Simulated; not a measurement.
Molecular dynamics of CH8BNS (part 3 of 5)

Continued. System: CH8BNS. Method: RKS B3LYP-D4/6-31G*. It belongs to a series of runs on one base structure; here: dynamics from the highest image of the converged band.

Geometry of the input (Å):
```
B  0.0098  0.2914  0.0832
H  -0.1753  -0.3336  1.2311
N  1.3976  0.0142  -0.3129
H  1.6046  -0.9780  -0.3964
H  1.6454  0.4578  -1.1943
C  -1.3300  0.1330  -0.7610
H  -1.4671  -0.9106  -1.0738
H  -2.2348  0.4342  -0.2185
H  -1.2773  0.7436  -1.6717
S  -0.0507  2.2559  0.8997
H  1.2578  2.2785  1.2324
H  -0.1500  0.6787  1.4446
```

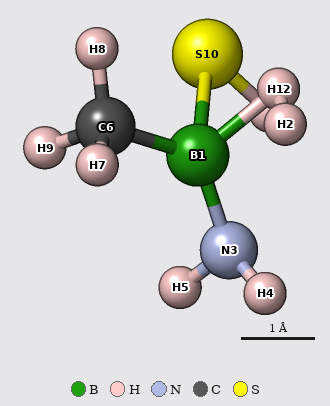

Figure 1. The geometry at step 32 of the log (ball-and-stick view, seen at a tilt; atoms are numbered from 1 in the order of the input).

```
Total energy: -14170.36664218 eV, -520.7513690807 hartree
Atom 0 at     0.030647     0.685117     0.024794 Å, force    -1.071797     0.580170    -1.308221 eV/Å
Atom 1 at    -1.263631    -5.721368     4.383660 Å, force    -0.170810    -0.051303    -0.254490 eV/Å
Atom 2 at     1.241102     0.216379    -0.416302 Å, force     1.474303    -0.003422     0.368168 eV/Å
Atom 3 at     1.494510    -0.735839    -0.619167 Å, force     0.187893     0.065679    -0.403111 eV/Å
Atom 4 at     1.938195     0.947176    -0.390288 Å, force     0.964039    -0.950213     0.059260 eV/Å
Atom 5 at    -1.245520     0.213016    -0.734950 Å, force    -1.108251    -0.658201     0.191338 eV/Å
Atom 6 at    -1.528852    -0.834872    -0.650714 Å, force     0.102245    -0.423417     0.168412 eV/Å
Atom 7 at    -2.161060     0.770674    -0.522846 Å, force     0.003324     0.165294    -0.055955 eV/Å
Atom 8 at    -0.970560     0.339588    -1.794745 Å, force    -0.217426     0.212619     0.185889 eV/Å
Atom 9 at     0.017374     2.337622     0.746484 Å, force    -0.271957     1.029317     0.508718 eV/Å
Atom 10 at     1.334042     2.622973     0.587923 Å, force    -0.062387    -0.017955     0.285668 eV/Å
Atom 11 at    -0.860118    -5.600101     4.985346 Å, force     0.170825     0.051433     0.254323 eV/Å
Dipole moment:     0.423792    -0.344162    -0.198699 e Å
```

### Trajectory as extended XYZ (Å, eV, eV/Å), 64 of the 201 frames kept, from step=0 to step=200
```
12
Properties=species:S:1:pos:R:3:forces:R:3 step=0 time_fs=0.0 energy=-14169.03243 temperature=100.0
B     0.0098    0.2914    0.0832    0.0000   0.0024  -0.0026
H    -0.1753   -0.3336    1.2311   -0.0007  -0.0015   0.0020
N     1.3976    0.0142   -0.3129    0.0033  -0.0023   0.0025
H     1.6046   -0.9780   -0.3964    0.0000   0.0000  -0.0010
H     1.6454    0.4578   -1.1943   -0.0015   0.0012  -0.0016
C    -1.3300    0.1330   -0.7610   -0.0011   0.0001  -0.0002
H    -1.4671   -0.9106   -1.0738    0.0005   0.0004   0.0003
H    -2.2348    0.4342   -0.2185    0.0005  -0.0003  -0.0003
H    -1.2773    0.7436   -1.6717   -0.0002   0.0002  -0.0002
S    -0.0507    2.2559    0.8997    0.0004  -0.0026  -0.0002
H     1.2578    2.2785    1.2324   -0.0003   0.0001  -0.0003
H    -0.1500    0.6787    1.4446   -0.0009   0.0024   0.0015
12
Properties=species:S:1:pos:R:3:forces:R:3 step=3 time_fs=1.5 energy=-14169.01939 temperature=90.0
B     0.0093    0.2915    0.0807    0.0989   0.1564  -0.0110
H    -0.1650   -0.3176    1.2373   -0.0014  -0.1936   0.0827
N     1.3932    0.0127   -0.3145    0.1542   0.0569  -0.0712
H     1.6218   -0.9741   -0.3772   -0.0177  -0.0764  -0.0002
H     1.6588    0.4503   -1.1951   -0.0631  -0.0101   0.0704
C    -1.3272    0.1318   -0.7610   -0.0062   0.2559   0.0149
H    -1.4886   -0.8977   -1.0781    0.0526  -0.2908  -0.0784
H    -2.2244    0.4363   -0.2137   -0.0929   0.0986   0.0057
H    -1.2602    0.7489   -1.6704   -0.0523  -0.0423   0.1016
S    -0.0528    2.2570    0.9001    0.4731  -0.0185   0.0873
H     1.2734    2.2649    1.2312   -0.3890   0.0598  -0.1180
H    -0.1128    0.6604    1.4557   -0.1563   0.0039  -0.0837
12
Properties=species:S:1:pos:R:3:forces:R:3 step=6 time_fs=3.0 energy=-14168.99536 temperature=71.5
B     0.0091    0.2918    0.0783    0.1842   0.2802   0.0028
H    -0.1547   -0.3057    1.2453    0.0000  -0.3520   0.1284
N     1.3890    0.0114   -0.3161    0.3020  -0.0011  -0.0950
H     1.6387   -0.9717   -0.3579   -0.0545  -0.0573   0.0056
H     1.6709    0.4428   -1.1944   -0.1028   0.0042   0.0827
C    -1.3245    0.1310   -0.7610   -0.0833   0.2980   0.0541
H    -1.5090   -0.8908   -1.0839    0.1166  -0.3663  -0.0927
H    -2.2159    0.4406   -0.2089   -0.1292   0.1611  -0.0152
H    -1.2442    0.7533   -1.6671   -0.0950  -0.0514   0.1362
S    -0.0546    2.2581    0.9005    0.7148  -0.0340   0.1065
H     1.2810    2.2526    1.2276   -0.5615   0.1158  -0.1733
H    -0.0789    0.6422    1.4650   -0.2913   0.0028  -0.1403
12
Properties=species:S:1:pos:R:3:forces:R:3 step=10 time_fs=5.0 energy=-14168.97593 temperature=56.5
B     0.0093    0.2931    0.0750    0.2551   0.3737   0.0723
H    -0.1410   -0.3018    1.2600    0.0054  -0.4292   0.1033
N     1.3842    0.0095   -0.3185    0.4532  -0.1933  -0.0130
H     1.6592   -0.9700   -0.3320   -0.1180   0.0536   0.0037
H     1.6836    0.4330   -1.1912   -0.1032   0.0617  -0.0115
C    -1.3211    0.1306   -0.7609   -0.3276  -0.0087   0.1502
H    -1.5318   -0.8925   -1.0944    0.2323  -0.0845   0.0128
H    -2.2086    0.4515   -0.2032   -0.0694   0.1556  -0.0933
H    -1.2260    0.7577   -1.6584   -0.1240  -0.0001   0.0497
S    -0.0562    2.2594    0.9012    0.5790  -0.0613   0.0118
H     1.2732    2.2402    1.2173   -0.3629   0.1697  -0.1316
H    -0.0437    0.6178    1.4728   -0.4197  -0.0373  -0.1544
12
Properties=species:S:1:pos:R:3:forces:R:3 step=13 time_fs=6.5 energy=-14168.96835 temperature=50.6
B     0.0100    0.2950    0.0727    0.2670   0.4016   0.1410
H    -0.1306   -0.3093    1.2737    0.0092  -0.3687   0.0326
N     1.3814    0.0077   -0.3203    0.5110  -0.2679   0.0685
H     1.6717   -0.9676   -0.3125   -0.1397   0.0839  -0.0123
H     1.6905    0.4271   -1.1889   -0.0853   0.0931  -0.0890
C    -1.3193    0.1304   -0.7604   -0.5098  -0.2579   0.2333
H    -1.5434   -0.8966   -1.1022    0.3002   0.1800   0.1130
H    -2.2051    0.4636   -0.2012    0.0012   0.1000  -0.1527
H    -1.2155    0.7609   -1.6505   -0.1241   0.0481  -0.0566
S    -0.0570    2.2604    0.9017    0.1985  -0.0920  -0.1245
H     1.2579    2.2351    1.2061    0.0398   0.1869  -0.0347
H    -0.0276    0.5987    1.4748   -0.4679  -0.1069  -0.1186
12
Properties=species:S:1:pos:R:3:forces:R:3 step=16 time_fs=8.0 energy=-14168.96461 temperature=47.8
B     0.0113    0.2976    0.0707    0.2439   0.4228   0.1833
H    -0.1200   -0.3247    1.2881    0.0057  -0.2382  -0.0490
N     1.3793    0.0056   -0.3221    0.5253  -0.2013   0.0944
H     1.6813   -0.9637   -0.2933   -0.1191   0.0196  -0.0387
H     1.6955    0.4231   -1.1883   -0.0799   0.0784  -0.0968
C    -1.3183    0.1297   -0.7596   -0.5695  -0.2992   0.2799
H    -1.5486   -0.8971   -1.1076    0.3074   0.2809   0.1601
H    -2.2015    0.4778   -0.2023    0.0298   0.0312  -0.1709
H    -1.2076    0.7650   -1.6437   -0.1123   0.0547  -0.1184
S    -0.0576    2.2613    0.9021   -0.2220  -0.1345  -0.2650
H     1.2436    2.2339    1.1942    0.4599   0.1845   0.0688
H    -0.0215    0.5772    1.4743   -0.4691  -0.1988  -0.0475
12
Properties=species:S:1:pos:R:3:forces:R:3 step=19 time_fs=9.5 energy=-14168.97252 temperature=53.9
B     0.0131    0.3011    0.0690    0.1936   0.4696   0.1656
H    -0.1093   -0.3452    1.3015   -0.0126  -0.0939  -0.1084
N     1.3781    0.0032   -0.3236    0.5110  -0.0494   0.0660
H     1.6884   -0.9593   -0.2750   -0.0714  -0.0896  -0.0723
H     1.6988    0.4207   -1.1897   -0.0898   0.0209  -0.0348
C    -1.3183    0.1286   -0.7583   -0.4621  -0.0755   0.2670
H    -1.5474   -0.8919   -1.1098    0.2410   0.1558   0.1293
H    -2.1974    0.4927   -0.2070   -0.0095  -0.0286  -0.1326
H    -1.2021    0.7702   -1.6394   -0.0948  -0.0003  -0.0999
S    -0.0584    2.2622    0.9024   -0.4139  -0.1890  -0.3505
H     1.2388    2.2367    1.1838    0.6299   0.1698   0.1189
H    -0.0254    0.5515    1.4728   -0.4215  -0.2898   0.0516
12
Properties=species:S:1:pos:R:3:forces:R:3 step=22 time_fs=11.0 energy=-14168.99259 temperature=69.3
B     0.0152    0.3056    0.0677    0.1280   0.5681   0.0808
H    -0.0989   -0.3678    1.3125   -0.0476   0.0077  -0.1250
N     1.3777    0.0006   -0.3251    0.4798   0.0518   0.0546
H     1.6939   -0.9569   -0.2582   -0.0341  -0.1465  -0.1142
H     1.7002    0.4188   -1.1918   -0.0929  -0.0418   0.0310
C    -1.3192    0.1273   -0.7564   -0.2347   0.3049   0.2186
H    -1.5410   -0.8836   -1.1092    0.1246  -0.1196   0.0435
H    -2.1937    0.5070   -0.2145   -0.0970  -0.0747  -0.0540
H    -1.1987    0.7754   -1.6371   -0.0732  -0.0908  -0.0312
S    -0.0594    2.2629    0.9024   -0.2411  -0.2500  -0.3591
H     1.2469    2.2431    1.1757    0.4198   0.1486   0.0915
H    -0.0384    0.5195    1.4725   -0.3315  -0.3577   0.1636
12
Properties=species:S:1:pos:R:3:forces:R:3 step=25 time_fs=12.5 energy=-14169.01512 temperature=86.8
B     0.0176    0.3112    0.0665    0.0588   0.7304  -0.0286
H    -0.0895   -0.3904    1.3210   -0.0928   0.0287  -0.1050
N     1.3780   -0.0018   -0.3265    0.4324   0.0143   0.1280
H     1.6987   -0.9574   -0.2439   -0.0339  -0.1003  -0.1655
H     1.6997    0.4160   -1.1934   -0.0677  -0.0706   0.0362
C    -1.3205    0.1266   -0.7542   -0.0044   0.6044   0.1683
H    -1.5319   -0.8778   -1.1077    0.0114  -0.3485  -0.0300
H    -2.1920    0.5197   -0.2232   -0.1786  -0.1179   0.0274
H    -1.1968    0.7786   -1.6355   -0.0462  -0.1644   0.0221
S    -0.0606    2.2634    0.9022    0.1561  -0.3112  -0.3306
H     1.2636    2.2527    1.1696   -0.0197   0.1206   0.0215
H    -0.0584    0.4799    1.4756   -0.2155  -0.3854   0.2562
12
Properties=species:S:1:pos:R:3:forces:R:3 step=29 time_fs=14.5 energy=-14169.04827 temperature=112.5
B     0.0210    0.3210    0.0648   -0.0295   1.0229  -0.0637
H    -0.0803   -0.4200    1.3288   -0.1428  -0.0975  -0.0855
N     1.3794   -0.0051   -0.3280    0.3276  -0.1527   0.3353
H     1.7037   -0.9609   -0.2305   -0.0716   0.0216  -0.2315
H     1.6969    0.4100   -1.1947   -0.0004  -0.0474  -0.0444
C    -1.3222    0.1272   -0.7508    0.1301   0.5330   0.1185
H    -1.5195   -0.8813   -1.1065   -0.0544  -0.2725   0.0022
H    -2.1956    0.5325   -0.2337   -0.1892  -0.1907   0.0810
H    -1.1957    0.7774   -1.6328   -0.0052  -0.1722  -0.0055
S    -0.0620    2.2638    0.9015    0.5978  -0.4038  -0.3335
H     1.2839    2.2695    1.1619   -0.5054   0.0755  -0.0488
H    -0.0918    0.4145    1.4884   -0.0571  -0.3161   0.2758
12
Properties=species:S:1:pos:R:3:forces:R:3 step=32 time_fs=16.0 energy=-14169.08271 temperature=139.1
B     0.0235    0.3308    0.0634   -0.0784   1.2556  -0.0718
H    -0.0768   -0.4444    1.3325   -0.1553  -0.3154  -0.0623
N     1.3811   -0.0078   -0.3286    0.2202  -0.1934   0.4593
H     1.7058   -0.9634   -0.2262   -0.0919   0.0345  -0.2567
H     1.6946    0.4043   -1.1965    0.0376  -0.0207  -0.0849
C    -1.3232    0.1288   -0.7480    0.0957   0.1860   0.1052
H    -1.5114   -0.8908   -1.1055   -0.0432   0.0185   0.1069
H    -2.2031    0.5375   -0.2397   -0.1115  -0.2474   0.0715
H    -1.1952    0.7722   -1.6309    0.0187  -0.1149  -0.0873
S    -0.0626    2.2637    0.9008    0.6622  -0.4818  -0.3919
H     1.2877    2.2840    1.1551   -0.5847   0.0440  -0.0498
H    -0.1188    0.3574    1.5048    0.0306  -0.1649   0.2617
12
Properties=species:S:1:pos:R:3:forces:R:3 step=35 time_fs=17.5 energy=-14169.12903 temperature=175.0
B     0.0258    0.3430    0.0619   -0.1031   1.4437  -0.1058
H    -0.0767   -0.4757    1.3349   -0.1460  -0.5014  -0.0172
N     1.3831   -0.0108   -0.3284    0.1107  -0.0886   0.4761
H     1.7059   -0.9654   -0.2273   -0.0979  -0.0493  -0.2513
H     1.6931    0.3981   -1.2000    0.0406  -0.0157  -0.0471
C    -1.3241    0.1308   -0.7450    0.0362  -0.1505   0.1082
H    -1.5043   -0.8999   -1.1023   -0.0176   0.2749   0.1983
H    -2.2128    0.5372   -0.2442   -0.0051  -0.2759   0.0438
H    -1.1942    0.7646   -1.6309    0.0235  -0.0471  -0.1590
S    -0.0627    2.2634    0.8998    0.4596  -0.5759  -0.4897
H     1.2794    2.2995    1.1473   -0.3818   0.0226  -0.0039
H    -0.1451    0.2967    1.5270    0.0807  -0.0367   0.2477
12
Properties=species:S:1:pos:R:3:forces:R:3 step=38 time_fs=19.0 energy=-14169.18890 temperature=221.3
B     0.0279    0.3581    0.0601   -0.1035   1.5460  -0.1365
H    -0.0797   -0.5173    1.3370   -0.1417  -0.4573   0.0667
N     1.3853   -0.0139   -0.3275    0.0198   0.0880   0.4117
H     1.7039   -0.9684   -0.2338   -0.1154  -0.1563  -0.2241
H     1.6924    0.3916   -1.2044    0.0195  -0.0238   0.0451
C    -1.3249    0.1325   -0.7418    0.0384  -0.2849   0.0983
H    -1.4975   -0.9035   -1.0949   -0.0010   0.3287   0.2192
H    -2.2228    0.5310   -0.2478    0.0732  -0.2503   0.0272
H    -1.1928    0.7559   -1.6341    0.0015  -0.0127  -0.1596
S    -0.0626    2.2626    0.8984    0.0608  -0.6948  -0.6085
H     1.2632    2.3155    1.1395    0.0280   0.0160   0.0740
H    -0.1696    0.2349    1.5543    0.1204  -0.0986   0.1865
12
Properties=species:S:1:pos:R:3:forces:R:3 step=41 time_fs=20.5 energy=-14169.25853 temperature=275.1
B     0.0298    0.3763    0.0581   -0.0750   1.5734  -0.1885
H    -0.0858   -0.5685    1.3406   -0.1588  -0.2187   0.2006
N     1.3875   -0.0169   -0.3260   -0.0488   0.2000   0.3573
H     1.6993   -0.9747   -0.2451   -0.1755  -0.1842  -0.1907
H     1.6922    0.3845   -1.2079    0.0044  -0.0134   0.1177
C    -1.3256    0.1338   -0.7384    0.1344  -0.1799   0.0649
H    -1.4908   -0.9003   -1.0830    0.0032   0.1467   0.1602
H    -2.2312    0.5195   -0.2507    0.0893  -0.1653   0.0378
H    -1.1914    0.7469   -1.6407   -0.0435  -0.0232  -0.0761
S    -0.0624    2.2614    0.8967   -0.3377  -0.8266  -0.7166
H     1.2476    2.3319    1.1333    0.4439   0.0204   0.1486
H    -0.1916    0.1707    1.5856    0.1643  -0.3291   0.0847
12
Properties=species:S:1:pos:R:3:forces:R:3 step=44 time_fs=22.0 energy=-14169.34061 temperature=338.7
B     0.0316    0.3977    0.0557   -0.0115   1.5608  -0.2955
H    -0.0952   -0.6245    1.3485   -0.1662  -0.0556   0.3182
N     1.3897   -0.0196   -0.3240   -0.1149   0.1899   0.3746
H     1.6909   -0.9847   -0.2605   -0.2793  -0.1029  -0.1578
H     1.6921    0.3773   -1.2090    0.0167   0.0340   0.1211
C    -1.3261    0.1347   -0.7349    0.2867   0.0477   0.0347
H    -1.4840   -0.8943   -1.0676    0.0083  -0.1650   0.0596
H    -2.2379    0.5045   -0.2527    0.0508  -0.0430   0.0691
H    -1.1909    0.7374   -1.6488   -0.0968  -0.0524   0.0415
S    -0.0624    2.2596    0.8944   -0.4701  -0.9425  -0.7720
H     1.2412    2.3487    1.1302    0.5974   0.0186   0.1731
H    -0.2101    0.0995    1.6189    0.1789  -0.4897   0.0334
12
Properties=species:S:1:pos:R:3:forces:R:3 step=48 time_fs=24.0 energy=-14169.48244 temperature=448.3
B     0.0340    0.4311    0.0515    0.1241   1.4760  -0.5070
H    -0.1132   -0.7020    1.3695   -0.1023  -0.2775   0.2894
N     1.3922   -0.0227   -0.3203   -0.2472   0.1334   0.4666
H     1.6698   -1.0010   -0.2863   -0.4236   0.0477  -0.1108
H     1.6927    0.3691   -1.2067    0.0696   0.1278   0.0569
C    -1.3259    0.1361   -0.7301    0.4268   0.1788   0.0454
H    -1.4745   -0.8924   -1.0454    0.0551  -0.4105  -0.0170
H    -2.2452    0.4836   -0.2531   -0.0051   0.1076   0.0998
H    -1.1937    0.7228   -1.6580   -0.1530  -0.0584   0.1271
S    -0.0629    2.2562    0.8906   -0.0849  -1.0251  -0.7277
H     1.2510    2.3716    1.1315    0.2411  -0.0251   0.1002
H    -0.2291   -0.0108    1.6649    0.0992  -0.2746   0.1771
12
Properties=species:S:1:pos:R:3:forces:R:3 step=51 time_fs=25.5 energy=-14169.60274 temperature=541.4
B     0.0360    0.4595    0.0472    0.2426   1.3085  -0.6669
H    -0.1294   -0.7666    1.3925   -0.0306  -0.5907   0.1567
N     1.3937   -0.0248   -0.3167   -0.3829   0.2131   0.4968
H     1.6438   -1.0125   -0.3084   -0.4914   0.0836  -0.0778
H     1.6947    0.3659   -1.2033    0.1113   0.1744   0.0439
C    -1.3248    0.1375   -0.7264    0.4035  -0.0089   0.1049
H    -1.4660   -0.9005   -1.0289    0.1269  -0.2764   0.0231
H    -2.2506    0.4702   -0.2509    0.0117   0.1654   0.0853
H    -1.1995    0.7105   -1.6621   -0.1729  -0.0211   0.0899
S    -0.0634    2.2529    0.8872    0.3716  -1.0188  -0.6336
H     1.2652    2.3882    1.1352   -0.1982  -0.0836   0.0109
H    -0.2406   -0.1009    1.7035    0.0084   0.0547   0.3668
12
Properties=species:S:1:pos:R:3:forces:R:3 step=54 time_fs=27.0 energy=-14169.73298 temperature=642.1
B     0.0386    0.4906    0.0415    0.3483   1.0237  -0.8010
H    -0.1464   -0.8433    1.4191   -0.0246  -0.5430   0.1566
N     1.3946   -0.0266   -0.3123   -0.5232   0.4168   0.4572
H     1.6072   -1.0222   -0.3323   -0.5194   0.0508  -0.0604
H     1.6992    0.3663   -1.1988    0.1405   0.1746   0.1024
C    -1.3231    0.1388   -0.7226    0.3018  -0.3129   0.2068
H    -1.4548   -0.9142   -1.0118    0.1985   0.0318   0.1079
H    -2.2557    0.4603   -0.2470    0.0825   0.1676   0.0426
H    -1.2090    0.6978   -1.6642   -0.1747   0.0297  -0.0056
S    -0.0636    2.2489    0.8833    0.6917  -0.9506  -0.5296
H     1.2753    2.4030    1.1392   -0.5068  -0.1376  -0.0568
H    -0.2519   -0.1904    1.7498   -0.0145   0.0491   0.3798
12
Properties=species:S:1:pos:R:3:forces:R:3 step=57 time_fs=28.5 energy=-14169.87365 temperature=750.9
B     0.0418    0.5237    0.0343    0.4210   0.6373  -0.9111
H    -0.1640   -0.9311    1.4494   -0.0760  -0.1390   0.3326
N     1.3947   -0.0277   -0.3072   -0.6513   0.6309   0.3871
H     1.5595   -1.0309   -0.3576   -0.5222   0.0348  -0.0660
H     1.7067    0.3705   -1.1921    0.1659   0.1376   0.1966
C    -1.3208    0.1396   -0.7183    0.2162  -0.4968   0.3129
H    -1.4394   -0.9274   -0.9924    0.2339   0.2896   0.1699
H    -2.2591    0.4539   -0.2421    0.1593   0.1340   0.0016
H    -1.2222    0.6857   -1.6665   -0.1633   0.0543  -0.0857
S    -0.0633    2.2442    0.8791    0.7486  -0.8203  -0.4398
H     1.2750    2.4149    1.1420   -0.5571  -0.1640  -0.0764
H    -0.2634   -0.2794    1.8038    0.0251  -0.2984   0.1784
12
Properties=species:S:1:pos:R:3:forces:R:3 step=60 time_fs=30.0 energy=-14170.01896 temperature=863.3
B     0.0458    0.5581    0.0252    0.4508   0.1759  -1.0041
H    -0.1832   -1.0222    1.4868   -0.0972   0.1114   0.4297
N     1.3938   -0.0278   -0.3016   -0.7793   0.7179   0.3412
H     1.5005   -1.0386   -0.3842   -0.5006   0.1252  -0.0869
H     1.7177    0.3776   -1.1812    0.2053   0.0903   0.2599
C    -1.3181    0.1396   -0.7135    0.2233  -0.4086   0.3629
H    -1.4191   -0.9346   -0.9695    0.2189   0.3395   0.1725
H    -2.2590    0.4504   -0.2372    0.1868   0.0895  -0.0060
H    -1.2389    0.6746   -1.6705   -0.1418   0.0238  -0.0864
S    -0.0626    2.2390    0.8746    0.5258  -0.6297  -0.3682
H     1.2631    2.4234    1.1432   -0.3331  -0.1497  -0.0409
H    -0.2743   -0.3746    1.8618    0.0412  -0.4855   0.0264
```

Timing: the B3LYP-D4/6-31G* dynamics run behind this (12 atoms in its input) needed 6.7 min on 2 threads of Arm Neoverse V1, with a peak memory of 0.16 GiB. The command was `dft run input.yaml --threads 2 --pin off --max-ram 3072MiB --backend cpu --events-out ev --progress --plain --runs-dir out`. The host was shared, so the time is rough. The program was a development build.
